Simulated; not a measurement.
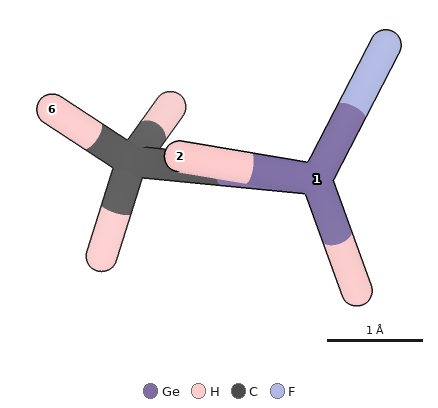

The input geometry (stick view, seen at a tilt; atoms are numbered from 1 in the order of the input). Sticks mark near contacts.

Molecular dynamics, with input and output: CH₅FGe (part 1 of 5)

The run: molecular dynamics of CH₅FGe. Method and program: RHF/def2-SVP.

It belongs to a series of runs on one base structure; here: dynamics from the highest image of the converged band. Figures and captions count atoms from 1; the log counts them from 0 in places.

The input
```yaml
crystal:
  periodic: [false, false, false]
  atoms:
    - { symbol: Ge, position_ang: [-0.267287, 0.091745, 0.418924] }
    - { symbol: H, position_ang: [0.776011, 0.308573, 1.517] }
    - { symbol: C, position_ang: [1.994198, 0.07812, 0.392118] }
    - { symbol: H, position_ang: [2.091345, -0.76176, -0.295147] }
    - { symbol: H, position_ang: [2.330604, 1.014131, -0.048218] }
    - { symbol: H, position_ang: [2.547347, -0.134563, 1.304914] }
    - { symbol: H, position_ang: [-0.30568, 0.878889, -0.879821] }
    - { symbol: F, position_ang: [-0.437636, -1.581235, -0.02917] }
basis:
  gaussian: { orbitals: def2-SVP }
hamiltonian:
  xc: hf
md:
  timestep: 0.5
  n_steps: 200
  ensemble: nve
  temperature: 100.0
  initial_velocities: maxwell_boltzmann
  seed: 3354
```

Machine: 1 thread of Arm Neoverse V2, 24 GiB of memory available, shared host.

Run as:
```bash
dft run input.yaml --threads 1 --pin off --max-ram 2048MiB --backend cpu --events-out ev --progress --plain --runs-dir out
```

Output
```
Engine: dft, aarch64-unknown-linux-gnu
Functional definition: HF
  exchange = exact_x
  correlation = 0
920 factors; integrals over basis functions are off by at most 5.4e-4 eV
mean field evaluation 1: about -60273.4255 eV, gradient 3.3e1 eV
mean field evaluation 2: about -60273.4625 eV, gradient 3.3e1 eV
mean field evaluation 4: about -60276.1209 eV, gradient 2.6e0 eV
mean field evaluation 8: about -60276.1637 eV, gradient 9.8e-2 eV
mean field -60276.16382334 eV, -2215.1081638566 hartree, gradient 1.4e-5 eV, S^2 0.000000; 0 other end points of the search recorded, 0 dependent functions left out
the calculation of the forces begins
reference -60276.16382334 eV, -2215.1081638566 hartree; 26, 26 occupied and 59, 59 virtual orbitals, 920 factors
md step     0: t =     0.00 fs  T =   100.0 K  F+E_penalty+E_count = -60276.16382334 eV  E_kin = 0.077556 eV  conserved = -60276.08626734 eV  (36 SCF iters)
these checks for a lower state are left out or cut short: starts, cluster_reference, orbital_swaps, neighbouring_geometries, increment
920 factors; integrals over basis functions are off by at most 5.2e-4 eV
mean field evaluation 16: about -60276.1625 eV, gradient 2.3e-4 eV
mean field -60276.16247355 eV, -2215.1081142526 hartree, gradient 4.3e-5 eV, S^2 0.000000; 0 other end points of the search recorded, 0 dependent functions left out
the calculation of the forces begins
reference -60276.16247355 eV, -2215.1081142526 hartree; 26, 26 occupied and 59, 59 virtual orbitals, 920 factors
md step     1: t =     0.50 fs  T =    98.3 K  F+E_penalty+E_count = -60276.16247355 eV  E_kin = 0.076234 eV  conserved = -60276.08623932 eV  (36 SCF iters)
[... from here on the SCF iterations and repeated set-up lines of each step are left out, up to the last step ...]
md step     2: t =     1.00 fs  T =    93.6 K  F+E_penalty+E_count = -60276.15877345 eV  E_kin = 0.072603 eV  conserved = -60276.08617056 eV  (28 SCF iters)
md step     3: t =     1.50 fs  T =    87.3 K  F+E_penalty+E_count = -60276.15379676 eV  E_kin = 0.067713 eV  conserved = -60276.08608341 eV  (28 SCF iters)
md step     4: t =     2.00 fs  T =    81.1 K  F+E_penalty+E_count = -60276.14891621 eV  E_kin = 0.062915 eV  conserved = -60276.08600170 eV  (27 SCF iters)
md step     5: t =     2.50 fs  T =    76.7 K  F+E_penalty+E_count = -60276.14542740 eV  E_kin = 0.059483 eV  conserved = -60276.08594393 eV  (28 SCF iters)
md step     6: t =     3.00 fs  T =    75.2 K  F+E_penalty+E_count = -60276.14425308 eV  E_kin = 0.058334 eV  conserved = -60276.08591880 eV  (28 SCF iters)
md step     7: t =     3.50 fs  T =    77.2 K  F+E_penalty+E_count = -60276.14580120 eV  E_kin = 0.059877 eV  conserved = -60276.08592398 eV  (28 SCF iters)
md step     8: t =     4.00 fs  T =    82.6 K  F+E_penalty+E_count = -60276.15000834 eV  E_kin = 0.064064 eV  conserved = -60276.08594469 eV  (29 SCF iters)
md step     9: t =     4.50 fs  T =    91.1 K  F+E_penalty+E_count = -60276.15657429 eV  E_kin = 0.070618 eV  conserved = -60276.08595666 eV  (28 SCF iters)
md step    10: t =     5.00 fs  T =   102.4 K  F+E_penalty+E_count = -60276.16534890 eV  E_kin = 0.079419 eV  conserved = -60276.08593032 eV  (37 SCF iters)
md step    11: t =     5.50 fs  T =   117.3 K  F+E_penalty+E_count = -60276.17679756 eV  E_kin = 0.090959 eV  conserved = -60276.08583849 eV  (37 SCF iters)
md step    12: t =     6.00 fs  T =   137.7 K  F+E_penalty+E_count = -60276.19242815 eV  E_kin = 0.106764 eV  conserved = -60276.08566418 eV  (37 SCF iters)
md step    13: t =     6.50 fs  T =   167.2 K  F+E_penalty+E_count = -60276.21505156 eV  E_kin = 0.129644 eV  conserved = -60276.08540773 eV  (37 SCF iters)
md step    14: t =     7.00 fs  T =   211.1 K  F+E_penalty+E_count = -60276.24877825 eV  E_kin = 0.163690 eV  conserved = -60276.08508802 eV  (37 SCF iters)
md step    15: t =     7.50 fs  T =   275.9 K  F+E_penalty+E_count = -60276.29874307 eV  E_kin = 0.214006 eV  conserved = -60276.08473691 eV  (37 SCF iters)
md step    16: t =     8.00 fs  T =   369.1 K  F+E_penalty+E_count = -60276.37064502 eV  E_kin = 0.286249 eV  conserved = -60276.08439559 eV  (36 SCF iters)
md step    17: t =     8.50 fs  T =   497.8 K  F+E_penalty+E_count = -60276.47017280 eV  E_kin = 0.386048 eV  conserved = -60276.08412503 eV  (36 SCF iters)
md step    18: t =     9.00 fs  T =   668.1 K  F+E_penalty+E_count = -60276.60217225 eV  E_kin = 0.518126 eV  conserved = -60276.08404675 eV  (35 SCF iters)
md step    19: t =     9.50 fs  T =   882.7 K  F+E_penalty+E_count = -60276.76898029 eV  E_kin = 0.684567 eV  conserved = -60276.08441300 eV  (35 SCF iters)
md step    20: t =    10.00 fs  T =  1136.2 K  F+E_penalty+E_count = -60276.96690456 eV  E_kin = 0.881209 eV  conserved = -60276.08569602 eV  (35 SCF iters)
md step    21: t =    10.50 fs  T =  1406.9 K  F+E_penalty+E_count = -60277.17972587 eV  E_kin = 1.091119 eV  conserved = -60276.08860675 eV  (36 SCF iters)
md step    22: t =    11.00 fs  T =  1644.7 K  F+E_penalty+E_count = -60277.36935400 eV  E_kin = 1.275525 eV  conserved = -60276.09382895 eV  (35 SCF iters)
md step    23: t =    11.50 fs  T =  1763.5 K  F+E_penalty+E_count = -60277.46863937 eV  E_kin = 1.367728 eV  conserved = -60276.10091145 eV  (35 SCF iters)
md step    24: t =    12.00 fs  T =  1661.2 K  F+E_penalty+E_count = -60277.39411954 eV  E_kin = 1.288362 eV  conserved = -60276.10575712 eV  (35 SCF iters)
md step    25: t =    12.50 fs  T =  1306.4 K  F+E_penalty+E_count = -60277.11269349 eV  E_kin = 1.013185 eV  conserved = -60276.09950837 eV  (34 SCF iters)
md step    26: t =    13.00 fs  T =   878.1 K  F+E_penalty+E_count = -60276.76071869 eV  E_kin = 0.681020 eV  conserved = -60276.07969845 eV  (34 SCF iters)
md step    27: t =    13.50 fs  T =   742.4 K  F+E_penalty+E_count = -60276.64379650 eV  E_kin = 0.575789 eV  conserved = -60276.06800758 eV  (34 SCF iters)
md step    28: t =    14.00 fs  T =  1088.6 K  F+E_penalty+E_count = -60276.92664822 eV  E_kin = 0.844300 eV  conserved = -60276.08234817 eV  (35 SCF iters)
md step    29: t =    14.50 fs  T =  1681.1 K  F+E_penalty+E_count = -60277.40552443 eV  E_kin = 1.303822 eV  conserved = -60276.10170224 eV  (35 SCF iters)
md step    30: t =    15.00 fs  T =  2154.0 K  F+E_penalty+E_count = -60277.77726891 eV  E_kin = 1.670555 eV  conserved = -60276.10671436 eV  (36 SCF iters)
md step    31: t =    15.50 fs  T =  2349.6 K  F+E_penalty+E_count = -60277.92378533 eV  E_kin = 1.822248 eV  conserved = -60276.10153782 eV  (36 SCF iters)
md step    32: t =    16.00 fs  T =  2311.1 K  F+E_penalty+E_count = -60277.88708339 eV  E_kin = 1.792360 eV  conserved = -60276.09472320 eV  (35 SCF iters)
md step    33: t =    16.50 fs  T =  2142.5 K  F+E_penalty+E_count = -60277.75146162 eV  E_kin = 1.661629 eV  conserved = -60276.08983263 eV  (36 SCF iters)
md step    34: t =    17.00 fs  T =  1929.5 K  F+E_penalty+E_count = -60277.58356682 eV  E_kin = 1.496470 eV  conserved = -60276.08709696 eV  (36 SCF iters)
md step    35: t =    17.50 fs  T =  1723.7 K  F+E_penalty+E_count = -60277.42259597 eV  E_kin = 1.336796 eV  conserved = -60276.08580034 eV  (37 SCF iters)
md step    36: t =    18.00 fs  T =  1550.6 K  F+E_penalty+E_count = -60277.28785625 eV  E_kin = 1.202611 eV  conserved = -60276.08524523 eV  (36 SCF iters)
md step    37: t =    18.50 fs  T =  1422.2 K  F+E_penalty+E_count = -60277.18796979 eV  E_kin = 1.103001 eV  conserved = -60276.08496903 eV  (37 SCF iters)
md step    38: t =    19.00 fs  T =  1344.4 K  F+E_penalty+E_count = -60277.12740045 eV  E_kin = 1.042666 eV  conserved = -60276.08473411 eV  (37 SCF iters)
md step    39: t =    19.50 fs  T =  1322.2 K  F+E_penalty+E_count = -60277.10992964 eV  E_kin = 1.025459 eV  conserved = -60276.08447029 eV  (37 SCF iters)
md step    40: t =    20.00 fs  T =  1361.0 K  F+E_penalty+E_count = -60277.13972719 eV  E_kin = 1.055513 eV  conserved = -60276.08421386 eV  (37 SCF iters)
md step    41: t =    20.50 fs  T =  1465.7 K  F+E_penalty+E_count = -60277.22081231 eV  E_kin = 1.136743 eV  conserved = -60276.08406914 eV  (36 SCF iters)
md step    42: t =    21.00 fs  T =  1639.1 K  F+E_penalty+E_count = -60277.35546386 eV  E_kin = 1.271258 eV  conserved = -60276.08420542 eV  (36 SCF iters)
md step    43: t =    21.50 fs  T =  1878.4 K  F+E_penalty+E_count = -60277.54168650 eV  E_kin = 1.456801 eV  conserved = -60276.08488535 eV  (35 SCF iters)
md step    44: t =    22.00 fs  T =  2169.8 K  F+E_penalty+E_count = -60277.76935447 eV  E_kin = 1.682827 eV  conserved = -60276.08652767 eV  (34 SCF iters)
md step    45: t =    22.50 fs  T =  2481.6 K  F+E_penalty+E_count = -60278.01435122 eV  E_kin = 1.924618 eV  conserved = -60276.08973344 eV  (35 SCF iters)
md step    46: t =    23.00 fs  T =  2753.9 K  F+E_penalty+E_count = -60278.23083600 eV  E_kin = 2.135779 eV  conserved = -60276.09505666 eV  (35 SCF iters)
md step    47: t =    23.50 fs  T =  2893.6 K  F+E_penalty+E_count = -60278.34612740 eV  E_kin = 2.244181 eV  conserved = -60276.10194603 eV  (35 SCF iters)
md step    48: t =    24.00 fs  T =  2796.2 K  F+E_penalty+E_count = -60278.27497524 eV  E_kin = 2.168645 eV  conserved = -60276.10633059 eV  (33 SCF iters)
md step    49: t =    24.50 fs  T =  2431.0 K  F+E_penalty+E_count = -60277.98514702 eV  E_kin = 1.885395 eV  conserved = -60276.09975244 eV  (35 SCF iters)
md step    50: t =    25.00 fs  T =  1972.2 K  F+E_penalty+E_count = -60277.60988152 eV  E_kin = 1.529531 eV  conserved = -60276.08035072 eV  (35 SCF iters)
md step    51: t =    25.50 fs  T =  1770.1 K  F+E_penalty+E_count = -60277.44185328 eV  E_kin = 1.372812 eV  conserved = -60276.06904082 eV  (36 SCF iters)
md step    52: t =    26.00 fs  T =  2006.8 K  F+E_penalty+E_count = -60277.63873037 eV  E_kin = 1.556416 eV  conserved = -60276.08231405 eV  (35 SCF iters)
md step    53: t =    26.50 fs  T =  2469.0 K  F+E_penalty+E_count = -60278.01520990 eV  E_kin = 1.914884 eV  conserved = -60276.10032596 eV  (36 SCF iters)
md step    54: t =    27.00 fs  T =  2823.0 K  F+E_penalty+E_count = -60278.29442173 eV  E_kin = 2.189381 eV  conserved = -60276.10504103 eV  (36 SCF iters)
md step    55: t =    27.50 fs  T =  2926.5 K  F+E_penalty+E_count = -60278.36998162 eV  E_kin = 2.269694 eV  conserved = -60276.10028741 eV  (36 SCF iters)
md step    56: t =    28.00 fs  T =  2822.0 K  F+E_penalty+E_count = -60278.28261326 eV  E_kin = 2.188598 eV  conserved = -60276.09401478 eV  (36 SCF iters)
md step    57: t =    28.50 fs  T =  2606.9 K  F+E_penalty+E_count = -60278.11127552 eV  E_kin = 2.021788 eV  conserved = -60276.08948726 eV  (36 SCF iters)
md step    58: t =    29.00 fs  T =  2361.8 K  F+E_penalty+E_count = -60277.91857410 eV  E_kin = 1.831721 eV  conserved = -60276.08685317 eV  (36 SCF iters)
md step    59: t =    29.50 fs  T =  2137.0 K  F+E_penalty+E_count = -60277.74285049 eV  E_kin = 1.657408 eV  conserved = -60276.08544229 eV  (36 SCF iters)
md step    60: t =    30.00 fs  T =  1960.9 K  F+E_penalty+E_count = -60277.60545847 eV  E_kin = 1.520784 eV  conserved = -60276.08467415 eV  (35 SCF iters)
md step    61: t =    30.50 fs  T =  1849.3 K  F+E_penalty+E_count = -60277.51844933 eV  E_kin = 1.434241 eV  conserved = -60276.08420865 eV  (36 SCF iters)
md step    62: t =    31.00 fs  T =  1812.1 K  F+E_penalty+E_count = -60277.48932367 eV  E_kin = 1.405427 eV  conserved = -60276.08389712 eV  (35 SCF iters)
md step    63: t =    31.50 fs  T =  1855.9 K  F+E_penalty+E_count = -60277.52312273 eV  E_kin = 1.439398 eV  conserved = -60276.08372432 eV  (36 SCF iters)
md step    64: t =    32.00 fs  T =  1984.1 K  F+E_penalty+E_count = -60277.62255911 eV  E_kin = 1.538777 eV  conserved = -60276.08378252 eV  (36 SCF iters)
md step    65: t =    32.50 fs  T =  2194.9 K  F+E_penalty+E_count = -60277.78657094 eV  E_kin = 1.702301 eV  conserved = -60276.08427034 eV  (35 SCF iters)
md step    66: t =    33.00 fs  T =  2478.0 K  F+E_penalty+E_count = -60278.00735619 eV  E_kin = 1.921843 eV  conserved = -60276.08551341 eV  (35 SCF iters)
md step    67: t =    33.50 fs  T =  2807.9 K  F+E_penalty+E_count = -60278.26567991 eV  E_kin = 2.177679 eV  conserved = -60276.08800066 eV  (35 SCF iters)
md step    68: t =    34.00 fs  T =  3135.7 K  F+E_penalty+E_count = -60278.52428201 eV  E_kin = 2.431949 eV  conserved = -60276.09233278 eV  (35 SCF iters)
md step    69: t =    34.50 fs  T =  3380.9 K  F+E_penalty+E_count = -60278.72089249 eV  E_kin = 2.622127 eV  conserved = -60276.09876546 eV  (34 SCF iters)
md step    70: t =    35.00 fs  T =  3434.1 K  F+E_penalty+E_count = -60278.76903017 eV  E_kin = 2.663375 eV  conserved = -60276.10565517 eV  (35 SCF iters)
md step    71: t =    35.50 fs  T =  3201.7 K  F+E_penalty+E_count = -60278.58999644 eV  E_kin = 2.483087 eV  conserved = -60276.10690961 eV  (35 SCF iters)
md step    72: t =    36.00 fs  T =  2722.3 K  F+E_penalty+E_count = -60278.20548768 eV  E_kin = 2.111290 eV  conserved = -60276.09419738 eV  (35 SCF iters)
md step    73: t =    36.50 fs  T =  2274.2 K  F+E_penalty+E_count = -60277.83740058 eV  E_kin = 1.763797 eV  conserved = -60276.07360353 eV  (35 SCF iters)
md step    74: t =    37.00 fs  T =  2215.3 K  F+E_penalty+E_count = -60277.78931571 eV  E_kin = 1.718130 eV  conserved = -60276.07118592 eV  (36 SCF iters)
md step    75: t =    37.50 fs  T =  2586.4 K  F+E_penalty+E_count = -60278.09585421 eV  E_kin = 2.005893 eV  conserved = -60276.08996121 eV  (35 SCF iters)
md step    76: t =    38.00 fs  T =  3068.7 K  F+E_penalty+E_count = -60278.48413680 eV  E_kin = 2.379931 eV  conserved = -60276.10420552 eV  (35 SCF iters)
md step    77: t =    38.50 fs  T =  3364.6 K  F+E_penalty+E_count = -60278.71404210 eV  E_kin = 2.609441 eV  conserved = -60276.10460140 eV  (35 SCF iters)
md step    78: t =    39.00 fs  T =  3403.9 K  F+E_penalty+E_count = -60278.73858735 eV  E_kin = 2.639898 eV  conserved = -60276.09868909 eV  (37 SCF iters)
md step    79: t =    39.50 fs  T =  3257.8 K  F+E_penalty+E_count = -60278.61957226 eV  E_kin = 2.526630 eV  conserved = -60276.09294191 eV  (38 SCF iters)
md step    80: t =    40.00 fs  T =  3020.2 K  F+E_penalty+E_count = -60278.43149668 eV  E_kin = 2.342334 eV  conserved = -60276.08916224 eV  (39 SCF iters)
md step    81: t =    40.50 fs  T =  2759.7 K  F+E_penalty+E_count = -60278.22728723 eV  E_kin = 2.140282 eV  conserved = -60276.08700516 eV  (38 SCF iters)
md step    82: t =    41.00 fs  T =  2518.0 K  F+E_penalty+E_count = -60278.03862087 eV  E_kin = 1.952863 eV  conserved = -60276.08575786 eV  (38 SCF iters)
md step    83: t =    41.50 fs  T =  2320.4 K  F+E_penalty+E_count = -60277.88453439 eV  E_kin = 1.799624 eV  conserved = -60276.08491004 eV  (37 SCF iters)
md step    84: t =    42.00 fs  T =  2184.3 K  F+E_penalty+E_count = -60277.77828846 eV  E_kin = 1.694055 eV  conserved = -60276.08423327 eV  (40 SCF iters)
md step    85: t =    42.50 fs  T =  2123.4 K  F+E_penalty+E_count = -60277.73051849 eV  E_kin = 1.646809 eV  conserved = -60276.08370928 eV  (41 SCF iters)
md step    86: t =    43.00 fs  T =  2148.1 K  F+E_penalty+E_count = -60277.74938813 eV  E_kin = 1.665948 eV  conserved = -60276.08344057 eV  (40 SCF iters)
md step    87: t =    43.50 fs  T =  2263.3 K  F+E_penalty+E_count = -60277.83895191 eV  E_kin = 1.755357 eV  conserved = -60276.08359535 eV  (39 SCF iters)
md step    88: t =    44.00 fs  T =  2465.5 K  F+E_penalty+E_count = -60277.99656209 eV  E_kin = 1.912161 eV  conserved = -60276.08440112 eV  (38 SCF iters)
md step    89: t =    44.50 fs  T =  2737.8 K  F+E_penalty+E_count = -60278.20952120 eV  E_kin = 2.123349 eV  conserved = -60276.08617238 eV  (39 SCF iters)
md step    90: t =    45.00 fs  T =  3044.8 K  F+E_penalty+E_count = -60278.45072326 eV  E_kin = 2.361388 eV  conserved = -60276.08933513 eV  (38 SCF iters)
md step    91: t =    45.50 fs  T =  3325.4 K  F+E_penalty+E_count = -60278.67332852 eV  E_kin = 2.579040 eV  conserved = -60276.09428853 eV  (38 SCF iters)
md step    92: t =    46.00 fs  T =  3490.0 K  F+E_penalty+E_count = -60278.80735545 eV  E_kin = 2.706669 eV  conserved = -60276.10068628 eV  (38 SCF iters)
md step    93: t =    46.50 fs  T =  3435.3 K  F+E_penalty+E_count = -60278.76988401 eV  E_kin = 2.664271 eV  conserved = -60276.10561270 eV  (38 SCF iters)
md step    94: t =    47.00 fs  T =  3109.8 K  F+E_penalty+E_count = -60278.51403495 eV  E_kin = 2.411868 eV  conserved = -60276.10216670 eV  (37 SCF iters)
md step    95: t =    47.50 fs  T =  2629.6 K  F+E_penalty+E_count = -60278.12543392 eV  E_kin = 2.039377 eV  conserved = -60276.08605707 eV  (38 SCF iters)
md step    96: t =    48.00 fs  T =  2304.0 K  F+E_penalty+E_count = -60277.85801212 eV  E_kin = 1.786855 eV  conserved = -60276.07115705 eV  (39 SCF iters)
md step    97: t =    48.50 fs  T =  2382.1 K  F+E_penalty+E_count = -60277.92485911 eV  E_kin = 1.847487 eV  conserved = -60276.07737212 eV  (39 SCF iters)
md step    98: t =    49.00 fs  T =  2766.3 K  F+E_penalty+E_count = -60278.24014616 eV  E_kin = 2.145396 eV  conserved = -60276.09474991 eV  (39 SCF iters)
md step    99: t =    49.50 fs  T =  3148.2 K  F+E_penalty+E_count = -60278.54462283 eV  E_kin = 2.441584 eV  conserved = -60276.10303848 eV  (39 SCF iters)
md step   100: t =    50.00 fs  T =  3332.3 K  F+E_penalty+E_count = -60278.68538342 eV  E_kin = 2.584427 eV  conserved = -60276.10095606 eV  (39 SCF iters)
md step   101: t =    50.50 fs  T =  3309.1 K  F+E_penalty+E_count = -60278.66213702 eV  E_kin = 2.566379 eV  conserved = -60276.09575822 eV  (39 SCF iters)
md step   102: t =    51.00 fs  T =  3150.4 K  F+E_penalty+E_count = -60278.53480781 eV  E_kin = 2.443290 eV  conserved = -60276.09151798 eV  (35 SCF iters)
md step   103: t =    51.50 fs  T =  2928.2 K  F+E_penalty+E_count = -60278.35978679 eV  E_kin = 2.270996 eV  conserved = -60276.08879108 eV  (37 SCF iters)
md step   104: t =    52.00 fs  T =  2693.4 K  F+E_penalty+E_count = -60278.17588483 eV  E_kin = 2.088899 eV  conserved = -60276.08698556 eV  (39 SCF iters)
md step   105: t =    52.50 fs  T =  2481.3 K  F+E_penalty+E_count = -60278.00999609 eV  E_kin = 1.924396 eV  conserved = -60276.08560030 eV  (39 SCF iters)
md step   106: t =    53.00 fs  T =  2319.5 K  F+E_penalty+E_count = -60277.88336872 eV  E_kin = 1.798907 eV  conserved = -60276.08446127 eV  (41 SCF iters)
md step   107: t =    53.50 fs  T =  2230.8 K  F+E_penalty+E_count = -60277.81375162 eV  E_kin = 1.730146 eV  conserved = -60276.08360571 eV  (40 SCF iters)
md step   108: t =    54.00 fs  T =  2232.5 K  F+E_penalty+E_count = -60277.81456132 eV  E_kin = 1.731409 eV  conserved = -60276.08315225 eV  (40 SCF iters)
md step   109: t =    54.50 fs  T =  2333.3 K  F+E_penalty+E_count = -60277.89285744 eV  E_kin = 1.809609 eV  conserved = -60276.08324812 eV  (40 SCF iters)
md step   110: t =    55.00 fs  T =  2530.9 K  F+E_penalty+E_count = -60278.04695253 eV  E_kin = 1.962873 eV  conserved = -60276.08407998 eV  (36 SCF iters)
md step   111: t =    55.50 fs  T =  2807.9 K  F+E_penalty+E_count = -60278.26359612 eV  E_kin = 2.177679 eV  conserved = -60276.08591685 eV  (36 SCF iters)
md step   112: t =    56.00 fs  T =  3127.0 K  F+E_penalty+E_count = -60278.51428160 eV  E_kin = 2.425151 eV  conserved = -60276.08913037 eV  (37 SCF iters)
md step   113: t =    56.50 fs  T =  3425.4 K  F+E_penalty+E_count = -60278.75068338 eV  E_kin = 2.656607 eV  conserved = -60276.09407638 eV  (36 SCF iters)
```

The run behind this (8 atoms in its input) took 4.4 min (wall time) on one thread of Arm Neoverse V2. The machine was shared, so the time is rough. The program was a development build.
